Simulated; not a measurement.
**NbVN2: from a guess to a relaxed structure**

Aim: relax a trial structure of NbVN2 and see where it ends.

Computed with an electronic-structure code (DFT PBE, scalar-relativistic, plane waves, PAW, unless a step's input says otherwise).

1 further run of the same task is left out (it didn't finish).

### Step 1. The structure to begin with

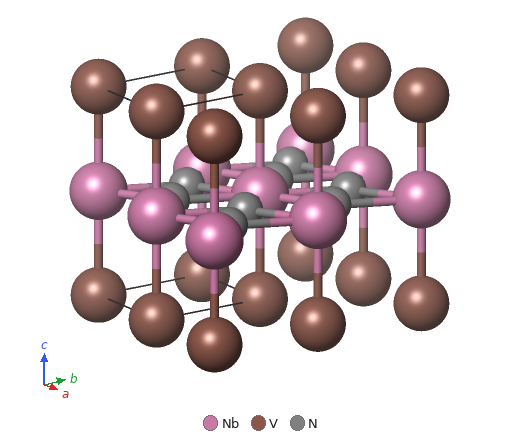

The starting structure, seen slightly off an axis (niobium pink, vanadium brown, nitrogen grey). 2×2×1 cells are drawn. Atoms on the faces are drawn again on the opposite ones.

Coordinates:

```cif
data_structure
_symmetry_space_group_name_H-M 'P 1'
_symmetry_Int_Tables_number 1
_cell_length_a 3.6244
_cell_length_b 3.6244
_cell_length_c 4.6773
_cell_angle_alpha 90.000
_cell_angle_beta 90.000
_cell_angle_gamma 120.000
_cell_volume 53.21
loop_
_atom_site_label
_atom_site_type_symbol
_atom_site_fract_x
_atom_site_fract_y
_atom_site_fract_z
_atom_site_occupancy
Nb1 Nb 0.00000 0.00000 0.50000 1
V1 V 0.00000 0.00000 0.00000 1
N1 N 0.33333 0.66667 0.50000 1
N2 N 0.66667 0.33333 0.50000 1
```

A structure generator made this guess: random cell by space group and Wyckoff sites (P6/mmm, No. 191). Its size is a rough estimate.

### Step 2. The guess as it stands, on a coarse mesh

input.yaml

```yaml
crystal:
  lattice:
    - [3.62440401, 0.0, 0.0]
    - [-1.812202, 3.13882594, 0.0]
    - [0.0, 0.0, 4.67731695]
  atoms:
    - { symbol: Nb, position: [0.0, 0.0, 0.5] }
    - { symbol: V, position: [0.0, 0.0, 0.0], spin: 2.0 }
    - { symbol: "N", position: [0.33333333, 0.66666667, 0.5] }
    - { symbol: "N", position: [0.66666667, 0.33333333, 0.5] }
basis:
  ecutwfc: 420
kpoints:
  mp_grid: { grid: [6, 6, 4] }
hamiltonian:
  xc: pbe
scf:
  occupations: { method: gaussian, width: 0.1 }
  lower_state_search: "off"
output:
  forces: true
  stress: true
  eigenvalues: true
  populations: true
magnetization:
  spin_polarized: true
```

Started as:

```
$ dft run input.yaml --threads 1 --pin off --max-ram 2560MiB --backend cpu --events-out ev --progress --plain --runs-dir out
```

Output, shortened:

```text
[...]
SCF converged after 25 iterations
Magnetization: 3.2541 μB (19.6271 up, 16.3729 down)
Absolute magnetization: 3.3831 μB (∫|ρ↑−ρ↓|, with the PAW one-centre terms)
Spin contamination: 0.1001 ħ² per cell (⟨S²⟩ above its minimum at these occupations)
Per-site moments (μB) at R_I (Å): [(-0.04693553616851215, 0.8631771343577509), (2.1547048524991617, 0.9646966209375001), (0.13117886594035247, 0.8631771343577509), (0.13117886594035238, 0.8631771343577509)]
Free energy (F): -8225.670699 eV
[...]
E sigma→0 (E₀):  -8225.658209 eV
Entropy (-TS):   -0.024979 eV (-6.245 meV/atom)
Fermi energy:    12.636107 eV
[...]
--- Forces (eV/Å), atoms counted from 1 ---
  atom   1  Nb     0.00000000     0.00000000     0.00000000
  atom   2  V     -0.00000000    -0.00000000     0.00000000
  atom   3  N      0.00000000    -0.00000000     0.00000000
  atom   4  N     -0.00000000     0.00000000     0.00000000
[...]
--- Stress (GPa, compression-positive) ---
       21.604760      -0.000000       0.000000
        0.000000      21.604760       0.000000
        0.000000       0.000000      28.871905
  P = ⅓ Tr σ = 24.0271 GPa (240.271 kbar)
--- Band table (eV; the first three rows and the last of 42) ---
[... band rows left out ...]
[...]
--- Löwdin populations: 4 sites ---
  site symbol       q [e]    m [muB]
     0     Nb     12.5090    -0.1015
     1      V     12.4343     2.9543
     2      N      5.4402     0.1655
     3      N      5.4402     0.1655
  spilling = 0.004899 (of n_electrons = 36.000000)
```

Wall time 10 s (1 thread of Intel Xeon at 2.70GHz, shared host); peak memory 0.38 GiB.

Site by site:

| atom | moment in the atom's sphere (μB) | Löwdin electrons |
| --- | --- | --- |
| Nb1 | -0.05 | 12.51 |
| V2 | 2.15 | 12.43 |
| N3 | 0.13 | 5.44 |
| N4 | 0.13 | 5.44 |

The Löwdin counts miss 0.18 of the 36 electrons, which the atomic orbitals do not span, so they are no charges.

The probe gives pressure 24.0 GPa, largest force 0.00 eV/Å, gap on this mesh none (metal). A cheap, loose relaxation comes first.

(Part 1 of 3 ends here.)
